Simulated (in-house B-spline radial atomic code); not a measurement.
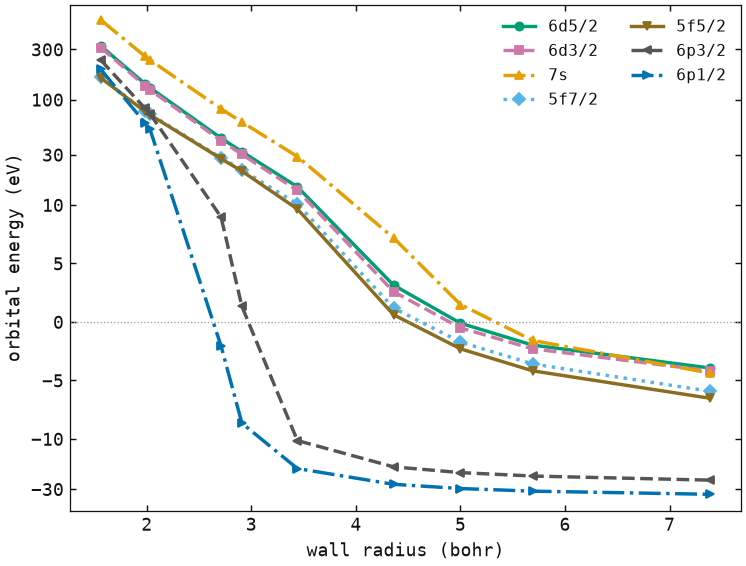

The neutral protactinium atom; electrons: [Rn] 5f2 6d1 7s2 (open shells shared over both j by 2j + 1). It is put inside a hard spherical wall of varying radius. The calculation used an in-house B-spline radial code at this level: Dirac-Hartree-Fock, average of configuration, Fermi nucleus, hard spherical wall, basis-set limit. The plot shows the outer orbital energies, on a scale that is linear within ±10 eV and logarithmic beyond.

### Describe the level shifts under confinement.

The levels rise as the wall closes in: 6d5/2 goes from −3.94 eV at 7.39 bohr to 323.8 eV at 1.56 bohr and passes zero between 5 and 4.36 bohr. On compression 6d5/2 drops below 7s between 7.39 and 5.69 bohr, 6d3/2 drops below 7s between 7.39 and 5.69 bohr, 5f7/2 drops below 6p3/2 between 2.71 and 2.03 bohr and 5f7/2 drops below 6p1/2 between 1.98 and 1.56 bohr; in each crossing pair the level of higher l rises less. The fastest to rise is 7s (by 575.4 eV), the slowest 5f5/2 (by 167.3 eV): the wall presses hardest on the most extended orbitals.

Run times: 10 timed runs behind this took 1 to 1.6 s of wall time each (median 1.1 s), on one thread (processor not recorded).
